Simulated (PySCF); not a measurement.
C4H5F3O: geometry relaxation

C4H5F3O, computed with PBE0-D3(BJ)/def2-SVP geometry optimisation from a GFN2-xTB Hessian, gas phase (PySCF 2.14.0).

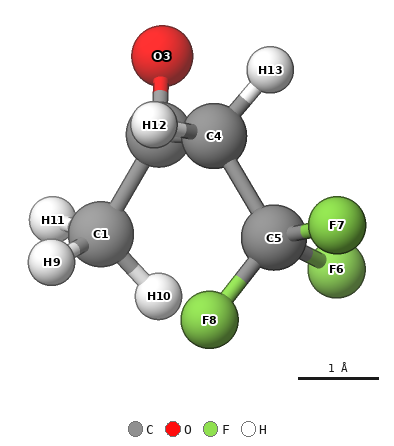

Fig. 1: The structure as given in the input (ball-and-stick view, seen at a tilt; atoms are numbered from 1 in the order of the input).

**Input file**
```
{"job": {"kind": "geom", "xc": "PBE0", "basis": "def2-SVP", "d3": "d3bj", "grid": 1, "maxiter": 40}, "charge": 0, "multiplicity": 1}
C      1.520294     0.181824    -0.602301
C      0.822554    -0.747353     0.342043
O      1.271444    -1.796897     0.708455
C     -0.538681    -0.266260     0.868766
C     -1.442211     0.352458    -0.178020
F     -1.527507    -0.384742    -1.293964
F     -2.693463     0.495684     0.282961
F     -1.043279     1.575860    -0.562196
H      1.514949     1.200607    -0.222507
H      1.001072     0.179578    -1.560069
H      2.541376    -0.155103    -0.759862
H     -0.368384     0.481578     1.647726
H     -1.062553    -1.116747     1.311241
```

The first line tells a small driver script what to run in PySCF; the rest is the geometry in Å.

Run on 1 CPU thread, shared host.

Launch command:
```bash
OMP_NUM_THREADS=1 python <driver script> task.json out
```

**Output**
```
step      E/eV     max force
  0    -14402.09887   0.6828
  1    -14402.12993   0.3427
  2    -14402.13300   0.0658
  3    -14402.13290   0.0583
  4    -14402.13306   0.0128
```

**Trajectory as extended XYZ (Å, eV, eV/Å), 5 frames, from step=0 to step=4**
```
13
Properties=species:S:1:pos:R:3:forces:R:3 step=0 energy=-14402.09887
C     1.5203    0.1818   -0.6023    0.2370  -0.3280   0.1450
C     0.8226   -0.7474    0.3420   -0.5180   0.4440   0.0270
O     1.2714   -1.7969    0.7085    0.1540  -0.2910   0.1040
C    -0.5387   -0.2663    0.8688    0.0170  -0.1180  -0.6320
C    -1.4422    0.3525   -0.1780   -0.5350   0.3160  -0.1230
F    -1.5275   -0.3847   -1.2940    0.1840  -0.1350   0.1850
F    -2.6935    0.4957    0.2830    0.2480  -0.1200   0.1140
F    -1.0433    1.5759   -0.5622    0.1480  -0.1480   0.1650
H     1.5149    1.2006   -0.2225   -0.0380   0.4160   0.0930
H     1.0011    0.1796   -1.5601   -0.2140   0.0620  -0.3340
H     2.5414   -0.1551   -0.7599    0.3540  -0.1430  -0.0330
H    -0.3684    0.4816    1.6477    0.0070   0.2030   0.2020
H    -1.0626   -1.1167    1.3112   -0.0440  -0.1570   0.0890
13
Properties=species:S:1:pos:R:3:forces:R:3 step=1 energy=-14402.12993
C     1.5703    0.1876   -0.6025   -0.0590   0.0620  -0.0350
C     0.8092   -0.7144    0.3294    0.1140  -0.1270  -0.0020
O     1.2573   -1.7662    0.7139   -0.0470   0.0740  -0.0150
C    -0.5563   -0.2648    0.8375   -0.1230   0.0650   0.0790
C    -1.4932    0.3490   -0.1759    0.2540  -0.2020   0.1100
F    -1.6043   -0.4301   -1.2602   -0.0710   0.1120   0.0220
F    -2.7105    0.5088    0.3435    0.0070   0.0410  -0.0960
F    -1.0637    1.5488   -0.5867   -0.1140   0.0050  -0.0310
H     1.6125    1.2180   -0.2146    0.0100  -0.0460  -0.0130
H     1.0482    0.2398   -1.5730    0.0520  -0.0050   0.0400
H     2.5819   -0.2144   -0.7489   -0.0620   0.0190   0.0120
H    -0.4077    0.4811    1.6384    0.0020  -0.0540  -0.0460
H    -1.0482   -1.1426    1.2814    0.0370   0.0540  -0.0280
13
Properties=species:S:1:pos:R:3:forces:R:3 step=2 energy=-14402.13300
C     1.5601    0.1800   -0.6101   -0.0020   0.0190   0.0110
C     0.8105   -0.7186    0.3337    0.0170  -0.0390   0.0050
O     1.2622   -1.7645    0.7268   -0.0140   0.0340  -0.0070
C    -0.5556   -0.2648    0.8431    0.0230   0.0010   0.0410
C    -1.4816    0.3541   -0.1707   -0.0070   0.0290   0.0000
F    -1.5725   -0.3940   -1.2752    0.0020  -0.0460  -0.0470
F    -2.7112    0.4892    0.3260   -0.0410  -0.0120   0.0310
F    -1.0740    1.5713   -0.5510    0.0340   0.0180  -0.0120
H     1.5808    1.2169   -0.2429    0.0060   0.0000   0.0010
H     1.0504    0.2011   -1.5859   -0.0100   0.0000  -0.0070
H     2.5785   -0.2059   -0.7406   -0.0070   0.0050   0.0050
H    -0.4018    0.4761    1.6454   -0.0060  -0.0160  -0.0130
H    -1.0503   -1.1404    1.2837    0.0040   0.0060  -0.0080
13
Properties=species:S:1:pos:R:3:forces:R:3 step=3 energy=-14402.13290
C     1.5625    0.1873   -0.6024    0.0030  -0.0040  -0.0150
C     0.8085   -0.7209    0.3287   -0.0230   0.0390   0.0040
O     1.2522   -1.7746    0.7072    0.0190  -0.0280   0.0060
C    -0.5540   -0.2620    0.8441    0.0130  -0.0170  -0.0290
C    -1.4831    0.3460   -0.1741   -0.0480   0.0160  -0.0290
F    -1.5894   -0.4224   -1.2653    0.0180   0.0050   0.0240
F    -2.7088    0.4995    0.3304    0.0150  -0.0040   0.0010
F    -1.0683    1.5531   -0.5809    0.0000  -0.0130   0.0120
H     1.6010    1.2161   -0.2141   -0.0030  -0.0030   0.0010
H     1.0455    0.2348   -1.5742    0.0110   0.0020   0.0120
H     2.5749   -0.2089   -0.7472   -0.0010   0.0030  -0.0020
H    -0.3974    0.4857    1.6377   -0.0010   0.0140   0.0110
H    -1.0478   -1.1334    1.2923   -0.0020  -0.0100   0.0030
13
Properties=species:S:1:pos:R:3:forces:R:3 step=4 energy=-14402.13306
C     1.5615    0.1848   -0.6058    0.0030   0.0020   0.0030
C     0.8102   -0.7185    0.3322    0.0010  -0.0010  -0.0020
O     1.2596   -1.7669    0.7199    0.0000   0.0030   0.0010
C    -0.5552   -0.2640    0.8429   -0.0030   0.0020   0.0000
C    -1.4834    0.3492   -0.1738    0.0080  -0.0080   0.0060
F    -1.5846   -0.4134   -1.2688   -0.0020  -0.0010  -0.0040
F    -2.7097    0.4979    0.3294   -0.0010  -0.0020  -0.0030
F    -1.0682    1.5587   -0.5715   -0.0040   0.0020  -0.0010
H     1.5995    1.2154   -0.2226   -0.0010   0.0010   0.0000
H     1.0434    0.2269   -1.5766   -0.0010   0.0030  -0.0030
H     2.5739   -0.2113   -0.7501   -0.0010   0.0030   0.0020
H    -0.4026    0.4802    1.6415   -0.0010  -0.0020   0.0000
H    -1.0489   -1.1386    1.2857    0.0010  -0.0010   0.0010
```

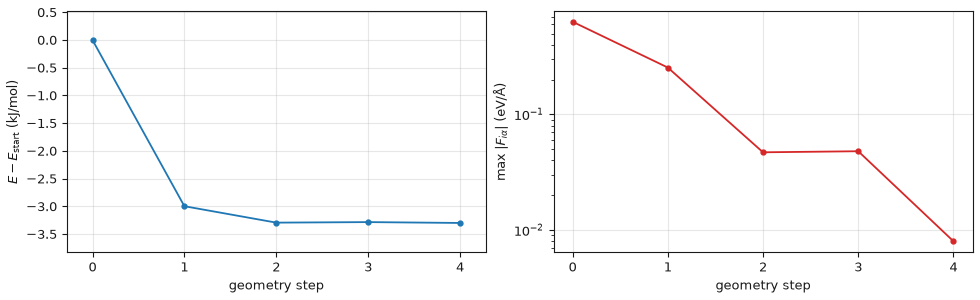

Fig. 2: Progress of the relaxation, step by step (steps are counted from 0).

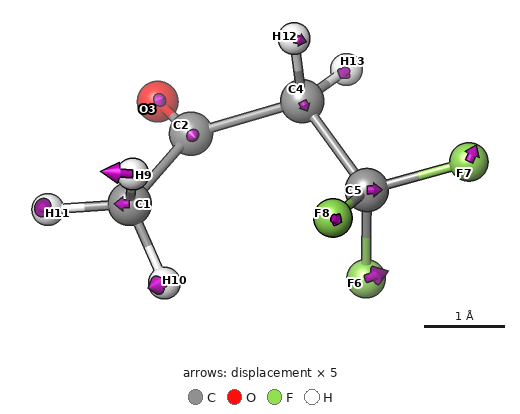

Fig. 3: The starting structure with the displacements as pink arrows, magnified 5 times (ball-and-stick view, seen at a tilt). The two geometries are laid on each other by the best rigid fit. After 4 geometry steps the energy has fallen by 3.30 kJ/mol. Largest force component: 0.63 eV/Å at the start, 0.008 eV/Å at the end. The atom that moves furthest after the best rigid fit is H9 (0.086 Å). By element the largest moves are H 0.086 Å, F 0.069 Å, C 0.042 Å, O 0.034 Å. Distances before and after: C1–H10 1.089 → 1.101 Å, C2–C4 1.537 → 1.527 Å, C4–C5 1.515 → 1.507 Å, C5–F7 1.341 → 1.334 Å. Among the angles that change: C1–C2–C4 115.8° → 118.5°. (Atoms are counted from 1 in the order of the input.)

**Key numbers**

| quantity | value |
| --- | --- |
| outcome | converged |
| total energy | −529.268632 hartree |
| wall time | 36 s |
| peak memory | 0.52 GiB |

Hardware used: one thread of Arm Neoverse V1. The machine was shared with other jobs.
